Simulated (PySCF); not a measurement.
# NMR shielding calculation of P₂H₃F₂ (charge +1)

The run: NMR shielding calculation of P₂H₃F₂, charge +1, SMILES F[PH+](F)P. Method and program: GIAO PBE0/pcSseg-1 NMR shielding, non-relativistic, gas phase (PySCF 2.14.0).

The geometry comes from this level: GFN2-xTB. Figures and captions count atoms from 1; the log counts them from 0 in places.

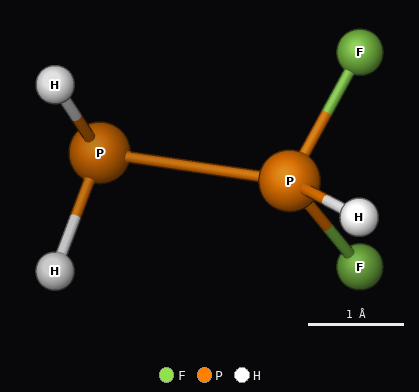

Fig. 1: The structure (ball-and-stick view, seen at a tilt). Bond lengths as drawn: F–P 1.57 Å, H–P 1.40 to 1.41 Å and P–P 2.20 Å.

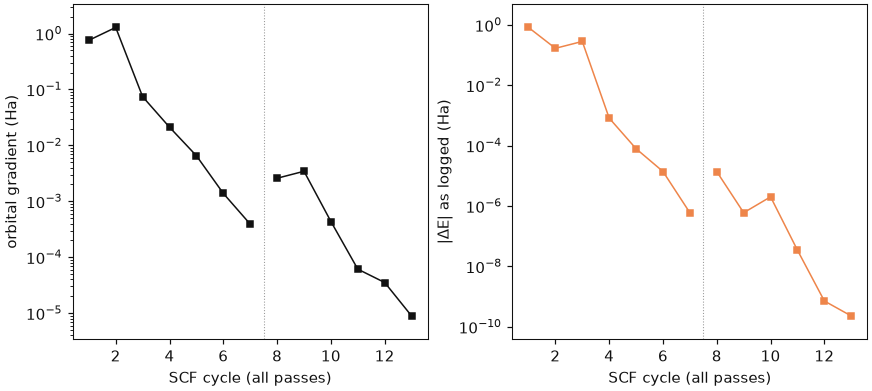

Fig. 2: Convergence of the self-consistent field: orbital gradient and size of the energy change against the SCF cycle. The dotted line marks the change from a coarse to the final integration grid. The first 7 cycles use a coarse grid, the final grid takes over at cycle 8, and the field converges after 13 cycles in all.

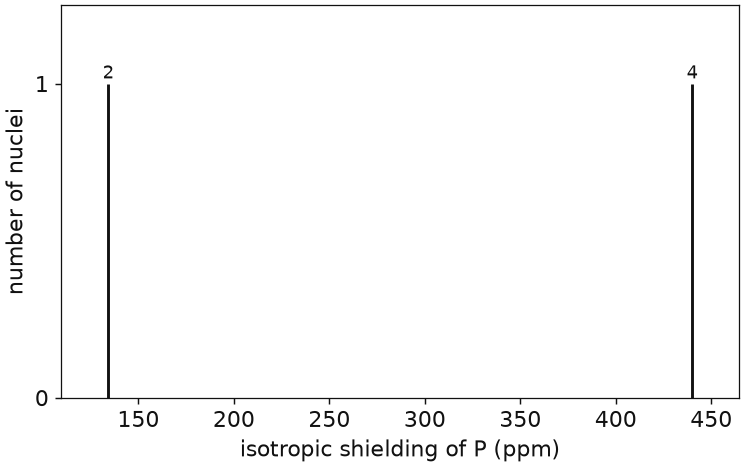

Fig. 3: Isotropic shieldings of the phosphorus nuclei in this fixed geometry, labelled by atom number; shielding grows to the right, so chemical shift grows to the left. The least shielded is P2 (134.2 ppm), the most shielded P4 (440.0 ppm).

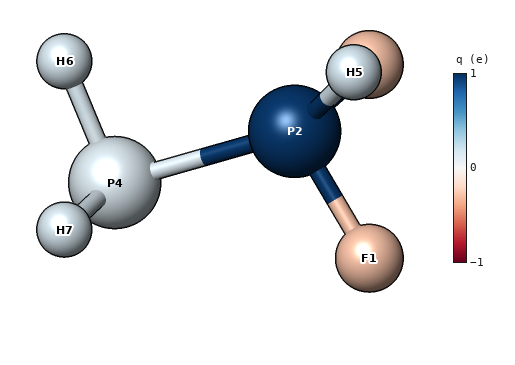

Fig. 4: Mulliken charges, as the colour of each atom (ball-and-stick view, seen at a tilt; atoms are numbered from 1 in the order of the input; Mulliken charges depend strongly on the basis). By element: F −0.28, P +0.13 to +0.97 and H +0.15 to +0.17 e.

The input and output of the run follow.

**The input**
```
{"job": {"kind": "nmr", "xc": "PBE0", "basis": "pcSseg-1"}, "charge": 1, "multiplicity": 1}
F     -1.289934     1.346399    -0.461370
P     -0.676526     0.048184     0.168804
F     -1.498581    -1.022119    -0.629627
P      1.339246    -0.066627    -0.708783
H     -1.438452     0.031370     1.347703
H      1.692767    -1.195371     0.054159
H      1.874813     0.863070     0.202037
```

The first line tells a small driver script what to run in PySCF; the rest is the geometry in Å.

Launched with:
```bash
OMP_NUM_THREADS=1 python <driver script> task.json out
```

**Log**
```
coarse grid: 7280 points
cycle   1  E = -883.2753747132  dE =  8.201e-01  |g| = 7.562e-01  |ddm| = 2.381e+00
cycle   2  E = -883.1086608809  dE =  1.667e-01  |g| = 1.285e+00  |ddm| = 1.467e+00
cycle   3  E = -883.3905937454  dE = -2.819e-01  |g| = 7.430e-02  |ddm| = 8.553e-01
cycle   4  E = -883.3914060493  dE = -8.123e-04  |g| = 2.113e-02  |ddm| = 8.785e-02
cycle   5  E = -883.3914845989  dE = -7.855e-05  |g| = 6.525e-03  |ddm| = 2.857e-02
cycle   6  E = -883.3914984018  dE = -1.380e-05  |g| = 1.385e-03  |ddm| = 1.178e-02
cycle   7  E = -883.3914989945  dE = -5.927e-07  |g| = 3.903e-04  |ddm| = 2.359e-03
final grid: 63176 points
cycle   8  E = -883.4251331898  dE = -1.367e-05  |g| = 2.583e-03  |ddm| = 1.502e-02
cycle   9  E = -883.4251325950  dE =  5.948e-07  |g| = 3.441e-03  |ddm| = 5.235e-03
cycle  10  E = -883.4251345924  dE = -1.997e-06  |g| = 4.350e-04  |ddm| = 2.464e-03
cycle  11  E = -883.4251346263  dE = -3.398e-08  |g| = 6.111e-05  |ddm| = 4.814e-04
cycle  12  E = -883.4251346271  dE = -7.053e-10  |g| = 3.524e-05  |ddm| = 9.111e-05
cycle  13  E = -883.4251346273  dE = -2.251e-10  |g| = 8.893e-06  |ddm| = 3.348e-05
converged SCF energy = -883.4251346273

GIAO shielding tensors (ppm)
atom      isotropic    diamagn.    paramagn.     s11        s22        s33       span
  0 F      246.964     469.654    -222.690    115.651    249.636    375.604    259.954
  1 P      134.172     962.083    -827.911     74.015     79.107    249.393    175.378
  2 F      246.990     469.656    -222.666    115.672    249.622    375.677    260.006
  3 P      439.961     964.015    -524.054    291.928    416.421    611.534    319.606
  4 H       21.951      24.629      -2.677     18.636     18.759     28.459      9.823
  5 H       26.877      26.939      -0.062     22.634     24.012     33.984     11.350
  6 H       26.878      26.940      -0.062     22.636     24.012     33.987     11.350
```

**Results in brief**

| quantity | value |
| --- | --- |
| outcome | converged |
| total energy | −883.425135 hartree |
| HOMO | −14.86 eV |
| LUMO | −8.31 eV |
| isotropic shielding, F | 247.0 ppm |
| isotropic shielding, P | 134.2 to 440.0 ppm |
| isotropic shielding, H | 22.0 to 26.9 ppm |
| hardware | 1 CPU thread, shared host |
| wall time | 8.7 s |
| peak memory | 0.41 GiB |

Hardware used: one thread of Arm Neoverse N1. The machine was shared with other jobs.
